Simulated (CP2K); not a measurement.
# SiP2H6 (SMILES P[SiH2]P) at IPEA1-xTB

Aim: the energy difference between two shapes of SiP2H6 at IPEA1-xTB, from 2 runs. 

The results are computed with CP2K 2026.2.

**1. The molecule**

SiP2H6 has 9 atoms, charge 0, and is taken as a singlet. SMILES: `P[SiH2]P`. Geometry: relaxed at GFN2-xTB. This is one conformer, not always the lowest.

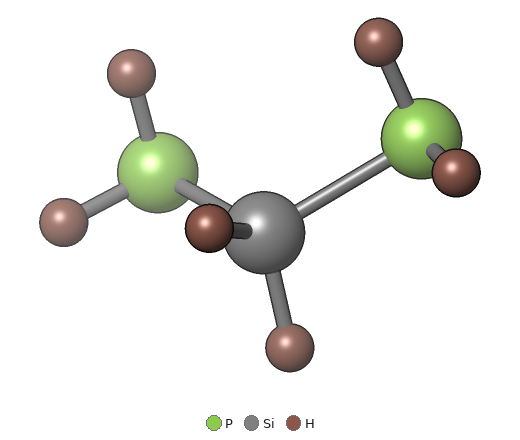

Viewed from a chosen angle; phosphorus green, silicon grey, hydrogen brown.

**2. Energy and gradient at IPEA1-xTB**

Contents of molecule.xyz:

```xyz
9

P     -1.502380     0.734570    -1.096900
Si     0.326950     0.527530     0.186000
P     -0.051420    -1.137600     1.641770
H     -1.271870    -0.406230    -1.846510
H     -0.888480     1.547490    -2.030420
H      0.453020     1.763800     0.964350
H      1.568430     0.357860    -0.587280
H      0.099720    -2.159820     0.720430
H      1.266050    -1.227610     2.048550
```

Contents of calc.inp:

```
&GLOBAL
 PROJECT calc
 RUN_TYPE ENERGY_FORCE
 PRINT_LEVEL MEDIUM
&END GLOBAL
&FORCE_EVAL
 METHOD Quickstep
 &DFT
  # Quickstep
  &QS
   METHOD XTB
   EPS_DEFAULT 1.0E-10
   &XTB
    GFN_TYPE TBLITE
    &TBLITE
     METHOD IPEA1
    &END TBLITE
    CHECK_ATOMIC_CHARGES F
   &END XTB
  &END QS
  &POISSON
   PERIODIC NONE
   POISSON_SOLVER ANALYTIC
  &END POISSON
  &SCF
   SCF_GUESS ATOMIC
   EPS_SCF 1.0E-07
   MAX_SCF 150
   ADDED_MOS 4
   &DIAGONALIZATION
    ALGORITHM STANDARD
   &END DIAGONALIZATION
   &MIXING
    METHOD DIRECT_P_MIXING
    ALPHA 0.4
   &END MIXING
   &SMEAR ON
    METHOD FERMI_DIRAC
    ELECTRONIC_TEMPERATURE [K] 300
   &END SMEAR
  &END SCF
  # extra output
  &PRINT
   &MOMENTS
    PERIODIC F
    REFERENCE COM
    MAX_MOMENT 1
   &END MOMENTS
   &MO ON
    ENERGIES T
    OCCUPATION_NUMBERS T
    NDIGITS 6
    &EACH
     QS_SCF 0
    &END EACH
    ADD_LAST NUMERIC
   &END MO
   &HIRSHFELD OFF
   &END HIRSHFELD
  &END PRINT
 &END DFT
 &SUBSYS
  # vacuum box
  &CELL
   ABC 13.1 13.9 14.1
   PERIODIC NONE
  &END CELL
  &TOPOLOGY
   COORD_FILE_NAME molecule.xyz
   COORD_FILE_FORMAT XYZ
   &CENTER_COORDINATES
   &END CENTER_COORDINATES
  &END TOPOLOGY
 &END SUBSYS
 # extra output
 &PRINT
  &FORCES ON
  &END FORCES
 &END PRINT
&END FORCE_EVAL
```

The run is started by

```
$ OMP_NUM_THREADS=1 cp2k.psmp calc.inp > calc.out
```

Log:

```text
CP2K| version string:                                       CP2K version 2026.2
[...]
 GLOBAL| Method name                                                        CP2K
[...]
 GLOBAL| Run type                                                   ENERGY_FORCE
[...]
                             - Atoms:                                          9
[...]
                             - Spherical basis functions:                     39
[...]
 Number of electrons:                                                         20
[...]
  *** SCF run converged in    13 steps ***
[...]
  Fermi energy:                                                -0.25410938682097
[...]
 TB_DIPOLE| Moment [Debye]          0.44635855      -0.36690595      -0.48643675
 TB_DIPOLE| Derivative [a.u.]       0.00000000       0.00000000       0.00000000
[...]
 ENERGY| Total FORCE_EVAL ( QS ) energy [hartree]            -10.363473518197553
 FORCES| Atomic forces [hartree/bohr]
 FORCES|   Atom     x               y               z               |f|
 FORCES|      1  2.08727862E-02 -4.00239410E-03 -4.51393998E-03   2.17271262E-02
 FORCES|      2 -3.37457679E-03  2.19670843E-03  3.31160942E-03   5.21344927E-03
 FORCES|      3  1.53898728E-02  3.23587331E-03 -1.50524294E-02   2.17691225E-02
 FORCES|      4 -3.66571095E-03  3.51992363E-03  5.23268774E-03   7.29440334E-03
 FORCES|      5 -5.97826025E-03 -1.22966828E-04  3.27356388E-03   6.81695951E-03
 FORCES|      6  2.71355119E-04 -1.12548096E-02 -7.84299754E-03   1.37206772E-02
 FORCES|      7 -1.30565485E-02  2.15417509E-03  8.37412233E-03   1.56601359E-02
 FORCES|      8 -4.34379082E-03  4.20991331E-03  4.17514800E-03   7.35008500E-03
 FORCES|      9 -6.11512671E-03  6.35767723E-05  3.04223559E-03   6.83037437E-03
 FORCES| Sum    -1.25767452E-16  8.02851709E-17  1.64798730E-17
 FORCES| Total atomic force                                       1.50115778E-16
[...]
```

It took 0.94 s on 1 thread of Intel Xeon 6975P-C (Granite Rapids), shared host; peak memory 0.19 GiB.

**3. The distorted shape at the same level**

Contents of molecule.xyz:

```xyz
9

P     -1.494270     0.749000    -1.104003
Si     0.319691     0.538041     0.175315
P     -0.033157    -1.130554     1.644190
H     -1.270981    -0.416076    -1.836459
H     -0.853630     1.500980    -2.019114
H      0.455888     1.779606     0.974524
H      1.568916     0.361413    -0.602255
H      0.116619    -2.180838     0.733378
H      1.281902    -1.256052     2.026234
```

Contents of molecule.inp:

```
&GLOBAL
   PROJECT_NAME molecule
   RUN_TYPE ENERGY_FORCE
   PRINT_LEVEL MEDIUM
&END GLOBAL

&FORCE_EVAL
   METHOD QS
   &DFT
      &QS
         METHOD XTB
         EPS_DEFAULT 1.0E-10
         &XTB
            GFN_TYPE TBLITE
            &TBLITE
               METHOD IPEA1
            &END TBLITE
            CHECK_ATOMIC_CHARGES F
         &END XTB
      &END QS
      &POISSON
         PERIODIC NONE
         POISSON_SOLVER ANALYTIC
      &END POISSON
      &SCF
         SCF_GUESS ATOMIC
         EPS_SCF 1.0E-07
         MAX_SCF 150
         ADDED_MOS 4
         &DIAGONALIZATION
            ALGORITHM STANDARD
         &END DIAGONALIZATION
         &MIXING
            METHOD DIRECT_P_MIXING
            ALPHA 0.4
         &END MIXING
         &SMEAR ON
            METHOD FERMI_DIRAC
            ELECTRONIC_TEMPERATURE [K] 300
         &END SMEAR
      &END SCF
      &PRINT
         &MOMENTS
            PERIODIC F
            REFERENCE COM
            MAX_MOMENT 1
         &END MOMENTS
         &MO ON
            ENERGIES T
            OCCUPATION_NUMBERS T
            NDIGITS 6
            &EACH
               QS_SCF 0
            &END EACH
            ADD_LAST NUMERIC
         &END MO
         &HIRSHFELD OFF
         &END HIRSHFELD
      &END PRINT
   &END DFT
   &SUBSYS
      &CELL
         ABC 13.1 14 14
         PERIODIC NONE
      &END CELL
      &TOPOLOGY
         COORD_FILE_NAME molecule.xyz
         COORD_FILE_FORMAT XYZ
         &CENTER_COORDINATES
         &END CENTER_COORDINATES
      &END TOPOLOGY
   &END SUBSYS
   &PRINT
      &FORCES ON
      &END FORCES
   &END PRINT
&END FORCE_EVAL
```

The run is started by

```
$ OMP_NUM_THREADS=1 cp2k.psmp -i molecule.inp > molecule.out 2>&1
```

Log:

```text
CP2K| version string:                                       CP2K version 2026.2
[...]
 GLOBAL| Method name                                                        CP2K
[...]
 GLOBAL| Run type                                                   ENERGY_FORCE
[...]
                             - Atoms:                                          9
[...]
                             - Spherical basis functions:                     39
[...]
 Number of electrons:                                                         20
[...]
  *** SCF run converged in    13 steps ***
[...]
  Fermi energy:                                                -0.25470295485936
[...]
 TB_DIPOLE| Moment [Debye]          0.41388464      -0.34249607      -0.54384530
 TB_DIPOLE| Derivative [a.u.]       0.00000000       0.00000000       0.00000000
[...]
 ENERGY| Total FORCE_EVAL ( QS ) energy [hartree]            -10.361543044632588
 FORCES| Atomic forces [hartree/bohr]
 FORCES|   Atom     x               y               z               |f|
 FORCES|      1  1.09525140E-02 -1.84142269E-02  3.80340651E-03   2.17602209E-02
 FORCES|      2  3.70504420E-03  3.38719775E-03  8.96177188E-03   1.02719918E-02
 FORCES|      3  1.38879719E-02 -2.12966066E-03 -2.07994463E-02   2.51003623E-02
 FORCES|      4 -4.72781498E-03  6.47924934E-03  7.81068510E-03   1.11955218E-02
 FORCES|      5  1.99337176E-03  1.20441696E-02 -1.01734454E-02   1.58913355E-02
 FORCES|      6 -3.32157598E-04 -1.61227697E-02 -1.14893706E-02   1.98004966E-02
 FORCES|      7 -1.58274682E-02  3.13608752E-03  1.01284525E-02   1.90507046E-02
 FORCES|      8 -6.74806142E-03  9.53581721E-03  6.80279863E-03   1.35183657E-02
 FORCES|      9 -2.90339966E-03  2.08413577E-03  4.95514775E-03   6.10956961E-03
 FORCES| Sum    -3.29597460E-17  1.17093835E-17  1.32706346E-16
 FORCES| Total atomic force                                       1.37238583E-16
[...]
```

It took 1 s on 1 thread of Intel Xeon 6975P-C (Granite Rapids), shared host; peak memory 0.19 GiB.

**4. Summary of results**

At IPEA1-xTB:

```
                                                  quantity         value
                                 first shape: total energy  -10.36347 Eh
    first shape: dipole moment (from atomic charges alone)        0.76 D
                                  first shape: HOMO energy     -11.06 eV
                                  first shape: LUMO energy      -6.02 eV
                                first shape: HOMO–LUMO gap       5.04 eV
                     first shape: largest force on an atom    1.119 eV/Å
                             distorted shape: total energy  -10.36154 Eh
distorted shape: dipole moment (from atomic charges alone)        0.76 D
                              distorted shape: HOMO energy     -11.06 eV
                              distorted shape: LUMO energy      -6.03 eV
                            distorted shape: HOMO–LUMO gap       5.02 eV
                 distorted shape: largest force on an atom    1.291 eV/Å
                    energy change with the atoms displaced      0.053 eV
```

**Reading.** With the atoms displaced the energy rises by 0.05 eV (1.2 kcal/mol). The first shape isn't relaxed at this level, so the change isn't measured from a minimum. The largest force (first shape) is 1.12 eV/Å: the shape isn't a stationary point for this species at this level. The dipole (first shape) comes from point charges on the atoms alone, without atomic dipoles, so it is partial. The dipole (distorted shape) comes from point charges on the atoms alone, without atomic dipoles, so it is partial.
